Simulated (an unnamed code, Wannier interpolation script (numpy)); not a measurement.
# 1T WSSe monolayer: intrinsic spin Hall effect

How well does 1T WSSe monolayer turn a charge current into a spin current?

Main program and level: unnamed code; PBE with U = 5 eV on W, plane waves, spinors with spin–orbit coupling; Wannier interpolation.

## Step 1: The structure

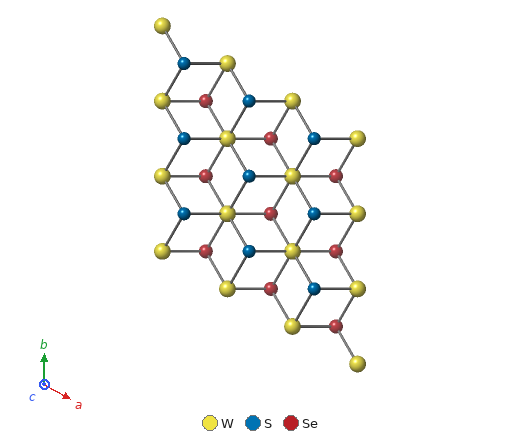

The cell as given, from above (tungsten yellow, sulfur blue, selenium red). 3×3×1 cells are drawn. Some periodic images of atoms are drawn too.

The cell holds 3 atoms: 1 W, 1 S and 1 Se. Its edges and angles: a = 3.766 Å, b = 3.766 Å, c = 16.160 Å, α = 90.0°, β = 90.0°, γ = 120.0°. own sheet built from covalent radii, 13 A of vacuum; start for a relaxation. Vacuum lies along c.

 

## Step 2: Coarse relaxation

The built sheet is only a guess, so atoms and in-plane cell are relaxed first, cheaply: no spin–orbit coupling and a coarse mesh. The height of the cell is held.

input.yaml reads:

```yaml
crystal:
  lattice:
    - [3.76614, 0.0, 0.0]
    - [-1.88307, 3.261573, 0.0]
    - [0.0, 0.0, 16.16]
  atoms:
    - { symbol: W, position: [0.0, 0.0, 0.50516045] }
    - { symbol: S, position: [0.33333333, 0.66666667, 0.59523231] }
    - { symbol: Se, position: [0.66666667, 0.33333333, 0.39960724] }
kpoints:
  mp_grid: { grid: [5, 5, 1] }
scf:
  occupations: { method: fermi_dirac, width: 0.05 }
  max_iter: 100
hamiltonian:
  xc: pbe
relax:
  adjacent_minimum: "off"
  f_tol: 0.05
  max_steps: 40
  cell: { fix: [c, alpha, beta] }
```

Launch:

```bash
dft run input.yaml --threads 4 --pin off --max-ram 10240MiB --backend cpu --events-out ev --progress --plain --runs-dir out
```

Numbers of over 12 decimals in the logs are rounded to 6 here.

The log of the run:

```text
Engine: dft, aarch64-unknown-linux-gnu
Pseudopotentials: kind: paw
Pseudopotential: W, paw, valence charge 14, recommended cutoff 420 eV (normal), W.paw
Pseudopotential: S, paw, valence charge 6, recommended cutoff 420 eV (normal), S.paw
Pseudopotential: Se, paw, valence charge 16, recommended cutoff 420 eV (normal), Se.paw
Functional definition: PBE
  parameter kappa = 0.804
[...]
F+E_penalty+E_count = -16757.20828737 eV   max|allowed force component| = 1.599e-3 eV/Å   (the final SCF, on the basis selected at the relaxed cell)
  cell:  # Å, volume = 146.5782 Å³
    - [3.236299, 0, 0]
    - [-1.618149, 2.802717, 0]
    - [0, 0, 16.16]
  atoms:
    - { symbol: W, position: [1.2922735894671029e-19, 0, 0.505567] }
    - { symbol: S, position: [0.333333, 0.666667, 0.599797] }
    - { symbol: Se, position: [0.666667, 0.333333, 0.394636] }
[key lines of the parts left out:]
SCF converged after 8 iterations
Free energy (F): -16757.208287 eV
Fermi energy:    1.954478 eV
P = ⅓ Tr σ = -0.0011 GPa (-0.011 kbar)
```

Elapsed: 4.8 s, on 4 threads of Arm Neoverse V2, shared host; peak memory 0.46 GiB.

Relaxation path:

| step | energy less that of the first step (eV) | largest force component (eV/Å) | pressure (GPa) | volume (Å³) |
| --- | --- | --- | --- | --- |
| 1 | 0.0000 | 2.0493 | -6.92 | 198.50 |
| 2 | -0.8057 | 0.5959 | -2.03 | 186.18 |
| 3 | -1.1942 | 0.4629 | -0.72 | 167.97 |
| 4 | -1.3611 | 0.1681 | -0.19 | 150.44 |
| 5 | -1.3653 | 0.1323 | 0.21 | 143.76 |
| 6 | -1.3716 | 0.0158 | -0.04 | 147.07 |
| 7 | -1.3718 | 0.0021 | 0.00 | 146.58 |
| 8* | -1.3702 | 0.0016 | 0.00 | 146.58 |

Relaxation steps marked * repeat the geometry before them on a plane-wave basis chosen anew for their cell, so energy and pressure can jump there.

Forces are held to the 6 operations that the run works with; a distortion that breaks them can't arise in this run.

| cell as run | before | after | change |
| --- | --- | --- | --- |
| a (Å) | 3.766 | 3.236 | -14.1 % |
| b (Å) | 3.766 | 3.236 | -14.1 % |

The atoms that moved most (Å, along periodic axes as changes of fractional coordinates times the final cell, across vacuum about the mean position):

| atom | dx | dy | dz | length |
| --- | --- | --- | --- | --- |
| Se3 | 0.000 | 0.000 | -0.080 | 0.080 |
| S2 | 0.000 | 0.000 | 0.074 | 0.074 |
| W1 | 0.000 | 0.000 | 0.007 | 0.007 |

Final coordinates:

```
W S Se
1.0
     3.23630    0.00000    0.00000
    -1.61815    2.80272    0.00000
     0.00000    0.00000   16.16000
W S Se
1 1 1
Direct
  0.00000 0.00000 0.50557
  0.33333 0.66667 0.59980
  0.66667 0.33333 0.39464
```

## Step 3: Relaxation

A finer mesh and a tighter force limit carry the relaxation on; a new start also renews the basis for the changed cell.

input.yaml reads:

```yaml
crystal:
  lattice:
    - [3.2362989085, 0.0, 0.0]
    - [-1.6181494543, 2.802717069, 0.0]
    - [0.0, 0.0, 16.16]
  atoms:
    - { symbol: W, position: [0.0, 0.0, 0.5055673527] }
    - { symbol: S, position: [0.3333333333, 0.6666666667, 0.5997966266] }
    - { symbol: Se, position: [0.6666666667, 0.3333333333, 0.3946360207] }
kpoints:
  mp_grid: { grid: [9, 9, 1] }
scf:
  occupations: { method: fermi_dirac, width: 0.05 }
  max_iter: 100
hamiltonian:
  xc: pbe
relax:
  adjacent_minimum: "off"
  f_tol: 0.01
  max_steps: 60
  cell: { fix: [c, alpha, beta] }
```

The log of the run:

```text
[...]
Crystal: 3 atoms, lattice volume = 146.578 Å³
Basis set: ecut = 420 eV, 2935 PW (Γ), exchange–correlation on 48×48×240 points (8 copies of the dense FFT grid, shifted against one another)
Bands: 22, of which v1, the nominal top of the filled ones, is band 18 counted from 1 (17 counted from 0)
Symmetry: 6 space group operations
[...]
k-points: 12 of 81 (time reversal used)
[...]
P = ⅓ Tr σ = 0.0010 GPa (0.010 kbar)
--- Relaxed structure (4 steps of the walk, 4 accepted, 1 SCFs on fresh bases) ---
[...]
cell:  # Å, volume = 147.6516 Å³
    - [3.248128, 2.8973116017424563e-11, 0]
    - [-1.624064, 2.812961, 0]
    - [0, 0, 16.16]
  atoms:
    - { symbol: W, position: [1.6303364482289272e-19, 0, 0.504685] }
    - { symbol: S, position: [0.333333, 0.666667, 0.599786] }
    - { symbol: Se, position: [0.666667, 0.333333, 0.395529] }
[key lines of the parts left out:]
SCF converged after 6 iterations
Free energy (F): -16757.220595 eV
Fermi energy:    2.108937 eV
```

Run time: 3.7 s. Hardware: 4 threads; peak memory 0.43 GiB; 13 s of CPU time.

The steps of the relaxation:

| step | energy less that of the first step (eV) | largest force component (eV/Å) | pressure (GPa) | volume (Å³) |
| --- | --- | --- | --- | --- |
| 1 | 0.0000 | 0.4727 | 0.13 | 146.58 |
| 2 | -0.0045 | 0.1414 | 0.24 | 147.20 |
| 3 | -0.0054 | 0.0252 | -0.06 | 147.65 |
| 4 | -0.0055 | 0.0018 | 0.00 | 147.65 |
| 5* | -0.0055 | 0.0018 | 0.00 | 147.65 |

Relaxation steps marked * repeat the geometry before them on a plane-wave basis chosen anew for their cell, so energy and pressure can jump there.

The run keeps the 6 symmetry operations that it works with, so distortions that break them were not tested.

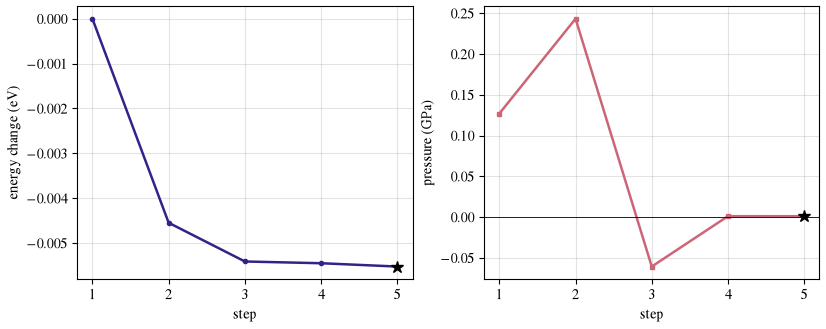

Energy and pressure along the relaxation. Stars mark steps on a basis chosen anew.

| cell as run | before | after | change |
| --- | --- | --- | --- |
| a (Å) | 3.236 | 3.248 | +0.4 % |
| b (Å) | 3.236 | 3.248 | +0.4 % |

The atoms that moved most (Å, along periodic axes as changes of fractional coordinates times the final cell, across vacuum about the mean position):

| atom | dx | dy | dz | length |
| --- | --- | --- | --- | --- |
| Se3 | 0.000 | 0.000 | 0.014 | 0.014 |
| W1 | 0.000 | 0.000 | -0.014 | 0.014 |

Final coordinates:

```
W S Se
1.0
     3.24813    0.00000    0.00000
    -1.62406    2.81296    0.00000
     0.00000    0.00000   16.16000
W S Se
1 1 1
Direct
  0.00000 0.00000 0.50469
  0.33333 0.66667 0.59979
  0.66667 0.33333 0.39553
```

## Step 4: Self-consistent run

A spin Hall current needs spin–orbit coupling here, so the states are spinors from the start. The run fixes the density and the energy scale for the windows of the Wannier step. A path through the zone is solved too, as a test for the model.

input.yaml reads:

```yaml
crystal:
  lattice:
    - [3.2481277965, 0.0, 0.0]
    - [-1.6240638983, 2.8129611865, 0.0]
    - [0.0, 0.0, 16.16]
  atoms:
    - { symbol: W, position: [0.0, 0.0, 0.5046850948] }
    - { symbol: S, position: [0.3333333333, 0.6666666667, 0.5997859389] }
    - { symbol: Se, position: [0.6666666667, 0.3333333333, 0.3955289663] }
kpoints:
  mp_grid: { grid: [7, 7, 1] }
  band_path:
    path:
      - [0.0, 0.0, 0.0]
      - [0.5, 0.0, 0.0]
      - [0.3333333333, 0.3333333333, 0.0]
      - [0.0, 0.0, 0.0]
    npoints: 15
scf:
  occupations: { method: fermi_dirac, width: 0.05 }
  n_extra_bands: 12
  max_iter: 120
hamiltonian:
  xc: pbe
  hubbard: { sites: [{ species: W, l: d, u_eff: 5.0 }], double_counting: fll }
magnetization:
  noncollinear: true
  spin_orbit: true
output:
  write_bands: true
  eigenvalues: true
checkpoint:
  write: ck
basis:
  ecutwfc: "450 eV"
```

The log of the run:

```text
W: projections on atomic orbitals take those of the free atom [Kr 4d10 4f14] 5s2 5p6 5d4 6s2, of charge +0.00 (hamiltonian.pseudopotentials.projection_atoms); the dataset's partial waves leave at most 1.4e-6 of an orbital's norm unspanned inside its sphere
S: projections on atomic orbitals take those of the free atom [Ne] 3s2 3p4, of charge +0.00 (hamiltonian.pseudopotentials.projection_atoms); the dataset's partial waves leave at most 1.5e-11 of an orbital's norm unspanned inside its sphere
Se: projections on atomic orbitals take those of the free atom [Ar] 3d10 4s2 4p4, of charge +0.00 (hamiltonian.pseudopotentials.projection_atoms); the dataset's partial waves leave at most 1.8e-9 of an orbital's norm unspanned inside its sphere
[...]
non-collinear run that drives no moment, with spin-orbit: no starting moment large enough to seed its density (crystal.atoms[].spin), no starting occupations that ask for one, no magnetisation constraint and no magnetic field, so the semilocal B_xc is pinned to zero
Crystal: 3 atoms, lattice volume = 147.652 Å³
Basis set: ecut = 450 eV, 3235 PW (Γ)
Bands: 48, of which v1, the nominal top of the filled ones, is band 36 counted from 1 (35 counted from 0)
Symmetry: 6 space group operations + 6 with time reversal
[...]
k-points: 8 of 49 (time reversal used)
Projection manifold: j_resolved (fully-relativistic pseudo-atomic orbitals)
[...]
SCF iter   1: F=—  HF=-16776.006255 eV  |F-HF|=—  |Δ(HF+E_count)|=         —  Δρ=2.94e-2  dr2=1.79e0  dr2_m=0.00e0 (ungated)  ethr=3.10e-3  |M|=0.00e0 ∫|m|=0.00e0 μB  |m|>n=0.0e0 m-floor=0.0e0 τ_xc=0.0e0  β_m=0.30  ⟨swp⟩=10.8  Hψ=2195  notcnv=0  defer=5
[...]
SCF iter  17: F=-16775.963499 eV  HF=-16775.963499 eV  |F-HF|=3.81e-9  |Δ(HF+E_count)|=   1.38e-6  Δρ=4.96e-6  dr2=9.50e-8  dr2_m=0.00e0 (ungated)  ethr=2.78e-10  |M|=0.00e0 ∫|m|=0.00e0 μB  |m|>n=0.0e0 m-floor=0.0e0 τ_xc=0.0e0  ⟨swp⟩=13.0  Hψ=1821  notcnv=0
SCF 1 converged in 17 iterations: F = -16775.963499 eV  dr2 = 9.50e-8
[...]
NSCF: frozen V_eff on 46 k-points
SCF converged after 17 iterations
Magnetization: |M| = 0.0000 μB,  M = (+0.0000, +0.0000, +0.0000) μB
Absolute magnetization: 0.0000 μB (∫|m|)
  site 0: m = (+0.0000, +0.0000, +0.0000) μB, |m| = 0.0000 μB  (R = 1.00 Å)
  site 1: m = (+0.0000, +0.0000, +0.0000) μB, |m| = 0.0000 μB  (R = 1.00 Å)
  site 2: m = (+0.0000, +0.0000, +0.0000) μB, |m| = 0.0000 μB  (R = 1.06 Å)
Free energy (F): -16775.963499 eV
[...]
Internal energy: -16775.958541 eV  (E = F + TS)
E sigma→0 (E₀):  -16775.961020 eV
Entropy (-TS):   -0.004958 eV (-1.653 meV/atom)
Fermi energy:    1.929409 eV
[...]
--- Hubbard shell moments (per corrected site; Tr N, ν in electrons; μ in μ_B) ---
  shell 0: Tr N=4.8739  μ_S=(+0.0000, +0.0000, -0.0000)  μ_L=(-0.0000, -0.0000, +0.0000)  μ=(-0.0000, -0.0000, -0.0000)  ν=0.1895 along (-0.000, +0.000, +1.000)
--- Band table (eV; the first three rows and the last of 8) ---
  k-point 0: bands = [... 32 lower, 1.0155, 1.0155, 1.9707, 1.9707, 2.2179, 2.2179, 2.2490, 2.2490, ... 8 higher]
  k-point 1: bands = [... 32 lower, 0.2678, 0.4915, 1.1881, 1.3279, 2.1805, 2.2481, 3.0786, 3.1099, ... 8 higher]
  k-point 2: bands = [... 32 lower, -0.2962, -0.1482, 0.6672, 0.7035, 2.5103, 2.6245, 3.6377, 3.6816, ... 8 higher]
  k-point 7: bands = [... 32 lower, -1.5922, -1.5020, 1.5216, 1.5757, 2.5525, 2.7511, 3.9444, 4.2004, ... 8 higher]
Occupation matrices written to <dir>
```

The job ended after 17 s (4 threads; peak memory 1.2 GiB).

In the SCF lines HF is the Harris–Foulkes energy and dr2 the Hartree energy of the density residual, in eV; the loop may stop once dr2 is under the threshold and the program's other checks hold. Hψ counts applications of the Hamiltonian.

Read from the output:

```yaml
fermi_energy: 1.929 eV
```

The run, held to time reversal, converged; its Fermi energy lies at 1.93 eV on this program's zero.

## Step 5: Topological invariants

The run restarts from the converged density, follows the filled states over planes of the zone, and reads parities where the symmetry of the state allows it.

input.yaml, the sections that differ from step 4:

```yaml
kpoints:
  mp_grid: { grid: [7, 7, 1] }
checkpoint:
  read: ck
output:
  topological_invariants: true
# crystal, scf, hamiltonian, magnetization, basis: as in step 4
```

The log of the run:

```text
[...]
Crystal: 3 atoms, lattice volume = 147.652 Å³
Basis set: ecut = 450 eV, 3235 PW (Γ)
Bands: 48, of which v1, the nominal top of the filled ones, is band 36 counted from 1 (35 counted from 0)
Symmetry: 6 space group operations + 6 with time reversal
[...]
k-points: 8 of 49 (time reversal used)
[...]
--- Topological invariants of the lowest 36 bands, as many as the electrons (of this functional, at the state reached) ---
  two sampled axes: the sheet's index is ν = 1
  bands 36 and 37 are separated throughout the plane, as estimated from the states at the SCF's k-points
  smallest direct gap kept (no minimum is searched for): 0.0682 eV, known to 1.2e-3 eV, at k = (0.0179, 0.9643, 0.0000) in reciprocal vectors
  plane       ν
  k3 = 0      1
[key lines of the parts left out:]
Converged-ψ floor refinement (derivative, response, wavefunction or occupation consumer): ⟨swp⟩=7.2  Hψ=3124  notcnv=0
SCF converged after 3 iterations
Magnetization: |M| = 0.0000 μB,  M = (+0.0000, +0.0000, +0.0000) μB
Free energy (F): -16775.963499 eV
Fermi energy:    1.929355 eV
```

Elapsed: 26 s, on 4 threads; peak memory 1.3 GiB; 94 s of CPU time.

Planes of the zone:

| normal | place | result |
| --- | --- | --- |
| b3 | centre | ν = 1 |

The Z₂ index is 1: the filled bands are those of a quantum spin Hall system, with protected edge states across the direct gap. But these bands overlap the next ones in energy by 0.52 eV, so the system conducts: the index belongs to the lowest 36 bands, and no quantised response follows.

## Step 6: The Wannier set

Hall sums need up to millions of k-points, far too many to solve directly. Wannier functions carry the Hamiltonian from a coarse mesh to any point. States in the frozen window are kept exactly on the mesh, and the wide outer window gives the s and p orbitals states to project on.

Trial orbitals: W 6s, W 5d, S 3s, S 3p, Se 4s and Se 4p (28 spinor functions). The windows are counted from the Fermi energy of the run before: outer to 11.2 eV above it, frozen to 3.0 eV.

Changes to input.yaml since step 5:

```diff
@@ -26,2 +26,12 @@
 output:
-  topological_invariants: true
+  wannier:
+    kmesh: [5, 5, 1]
+    projections:
+      - { species: W, l: s, shell: 6 }
+      - { species: W, l: d, shell: 5 }
+      - { species: S, l: s, shell: 3 }
+      - { species: S, l: p, shell: 3 }
+      - { species: Se, l: s, shell: 4 }
+      - { species: Se, l: p, shell: 4 }
+    seedname: w
+    disentanglement: { window: [-13.5, 13.18], frozen_window: [-13.5, 4.93] }
```

The log of the run:

```text
[...]
Crystal: 3 atoms, lattice volume = 147.652 Å³
Basis set: ecut = 450 eV, 3235 PW (Γ)
Bands: 48, of which v1, the nominal top of the filled ones, is band 36 counted from 1 (35 counted from 0)
Symmetry: 6 space group operations + 6 with time reversal
[...]
k-points: 8 of 49 (time reversal used)
Projection manifold: j_resolved (fully-relativistic pseudo-atomic orbitals)
[...]
SCF iter   3: F=-16775.963499 eV  HF=-16775.963499 eV  |F-HF|=2.18e-8  |Δ(HF+E_count)|=   2.53e-9  Δρ=2.56e-6  dr2=2.12e-8  dr2_m=0.00e0 (ungated)  ethr=2.78e-10  |M|=0.00e0 ∫|m|=0.00e0 μB  |m|>n=0.0e0 m-floor=0.0e0 τ_xc=0.0e0  ⟨swp⟩=6.8  Hψ=1038  notcnv=0
SCF 1 converged in 3 iterations: F = -16775.963499 eV  dr2 = 2.12e-8
[...]
WARN: eigensolver did not converge in 5 slots of this pass, the one above among them; of largest residual over every band (k=6): 4 band(s) unlocked (lowest unlocked band 44, counted from 0; max residual 1.34e-4 eV among the unlocked bands, 1.34e-4 eV over every band); of lowest unlocked band (k=4): band 44
the Wannier pass solved 7 of the 25 points of its mesh, and has the states at the others by symmetry: states obtained by the crystal's operations at points that were solved too leave a residual of 5.41e-13 eV (read by the count's bands and the next), within 6.67e-6 eV
[...]
SCF converged after 3 iterations
Magnetization: |M| = 0.0000 μB,  M = (+0.0000, +0.0000, +0.0000) μB
Absolute magnetization: 0.0000 μB (∫|m|)
  site 0: m = (+0.0000, +0.0000, +0.0000) μB, |m| = 0.0000 μB  (R = 1.00 Å)
  site 1: m = (+0.0000, +0.0000, +0.0000) μB, |m| = 0.0000 μB  (R = 1.00 Å)
  site 2: m = (+0.0000, +0.0000, +0.0000) μB, |m| = 0.0000 μB  (R = 1.06 Å)
Free energy (F): -16775.963499 eV
[...]
Internal energy: -16775.958541 eV  (E = F + TS)
E sigma→0 (E₀):  -16775.961020 eV
Entropy (-TS):   -0.004958 eV (-1.653 meV/atom)
Fermi energy:    1.929355 eV
[...]
--- Hubbard shell moments (per corrected site; Tr N, ν in electrons; μ in μ_B) ---
[...]
--- Band table (eV; the first three rows and the last of 8) ---
  k-point 0: bands = [... 32 lower, 1.0154, 1.0154, 1.9706, 1.9706, 2.2178, 2.2178, 2.2490, 2.2490, ... 8 higher]
  k-point 1: bands = [... 32 lower, 0.2677, 0.4915, 1.1881, 1.3279, 2.1805, 2.2480, 3.0785, 3.1098, ... 8 higher]
  k-point 2: bands = [... 32 lower, -0.2962, -0.1482, 0.6671, 0.7034, 2.5102, 2.6244, 3.6377, 3.6815, ... 8 higher]
  k-point 7: bands = [... 32 lower, -1.5923, -1.5021, 1.5215, 1.5756, 2.5524, 2.7511, 3.9444, 4.2003, ... 8 higher]
Occupation matrices written to <dir>
```

The job ended after 12 s (4 threads; peak memory 1 GiB).

The run warns that some states missed the solver's threshold; the test on the path below shows whether that reached the model.

The run wrote the overlaps, projections and energies for the next step.

(Continued in part 2 of 2.)

[Logs and program files are shortened in this print: banners, set-up blocks, solver, clock and traceback lines can be left out without a mark of their own.]

[Logs are printed without paths, hosts, clocks, repeated set-up lines and the standing remarks that a program may print on its own settings, such as how far it seeks lower states.]

[Hosts, paths, dates, database ids (printed as entryN), source tags and the programs' standing remarks are cut or masked in the printed files.]

[Where a cell is said to come from a database of computed structures, the database is the Materials Project.]

[Lattice constants of own cells that a recipe calls measured were typed without a cited source.]
